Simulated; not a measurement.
# GaP(110): what the surface adds to the bands

A slab of GaP (space group F4̄3m) with (110) faces, 7 atomic planes thick (a = 3.854 Å and b = 5.451 Å in the plane). Left: states weighed by their share in the top layers of the slab and the vacuum above. Right: by their share in a slice in the middle. Computed with PBEsol (a plane-wave cutoff of 420 eV and 8 × 6 × 1 k-points). Zero is the highest filled state on the path.

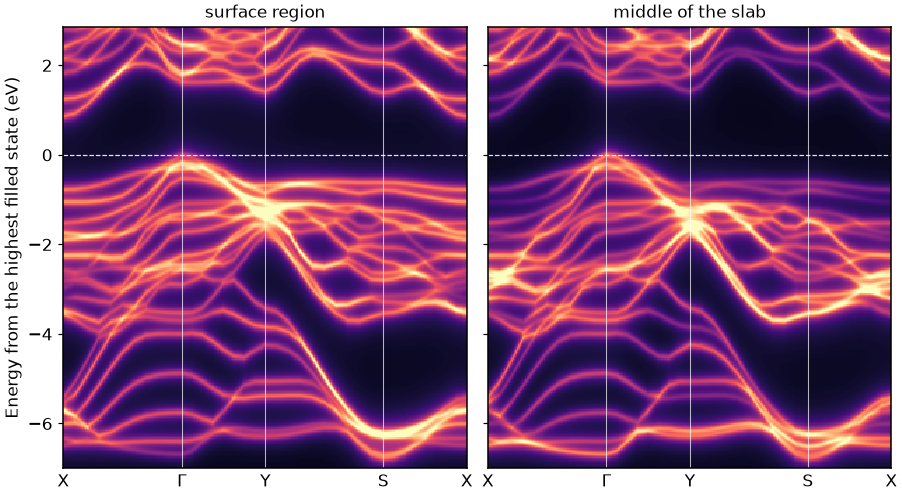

Of the levels at the labelled points, these lie mostly in the outer regions and hardly in the middle one:

| point | energy (eV) | weight in the two outer regions (%) | weight in the middle region (%) |
| --- | --- | --- | --- |
| X | −1.05 | 93 | 7 |

A surface state looks like this in a slab calculation. With only 7 planes, though, a film level with a node in the middle can look much the same. For comparison, half of all levels shown have more than 59 % of their weight in the outer regions and more than 41 % in the middle one. In a film of 7 planes other surface states can reach the middle too and so miss this list.

Bulk bands come out as bundles of lines, one for each standing wave across the film, where a thick crystal would show a filled area. For this picture levels are drawn 140 meV wide (full width at half height), and joined by number between the computed points, so a crossing can look like a narrow gap; bright means much weight. Each panel has its own colour scale. Spin–orbit coupling is left out.

Measured cost: 2.6 min on 4 threads of Intel Xeon at 2.50GHz (Skylake/Cascade Lake), shared host (SCF, states at listed k-points and DOS, PBEsol, GaP, 14 atoms, k-mesh 8×6×1, cutoff 420 eV).
